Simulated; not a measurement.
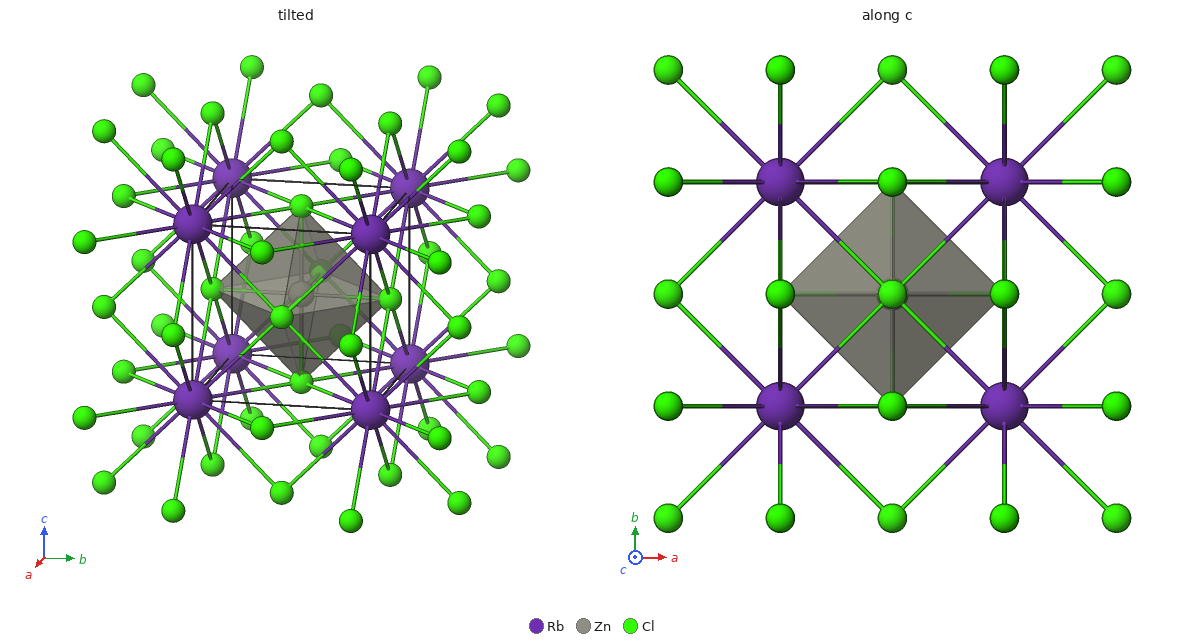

Polyhedral drawing of the structure, looking slightly off an axis and along the c axis. Lines trace the edges of the conventional unit cell. Some neighbours outside the box are added.

RbZnCl₃, cubic perovskite, space group Pm-3m (No. 221), a = 4.741 Å, b = 4.741 Å, c = 4.741 Å, α = 90.00°, β = 90.00°, γ = 90.00°. Its origin is a structure type filled with these elements by a generator (whether the compound takes this form wasn't checked). The cell was then strained or its atoms displaced on purpose. It was the input of a calculation with the program.

This one geometry was computed with an electronic-structure code (DFT, plane waves, PAW) at three levels of theory: HSE06, r2SCAN and PBE. It was relaxed with r2SCAN and then strained.

Which level gives the highest pressure at this volume, and what does that say about its equilibrium volume?

Highest: PBE (8.5 GPa), which points to the largest equilibrium volume. Lowest, with the smallest volume: r2SCAN (6.9 GPa). Levels within 0.5 GPa of each other can't be told apart.

How does the band gap change with the level of theory?

PBE: a gap of 1.79 eV, indirect; r2SCAN: a gap of 2.45 eV, indirect; HSE06: a gap of 3.36 eV, indirect.

Collect the results in a table.

| level | cutoff (eV) | k-mesh of the run's cell | gap (eV) | pressure (GPa) |
| --- | --- | --- | --- | --- |
| HSE06 | 420 | 4×4×4 | 3.36 | 7.7 |
| r2SCAN | 500 | 6×6×6 | 2.45 | 6.9 |
| PBE | 420 | 6×6×6 | 1.79 | 8.5 |

Gaps are taken on the k-mesh, the band path or extra points of each run.

Wall times with 5 atoms in the input: PBE single point, 1.9 s; r2SCAN single point, 4.9 s; HSE06 single point, 53 s. They ran on 2 threads (processor not recorded). The times give a sense of scale, and aren't a controlled comparison. The program was a development build.
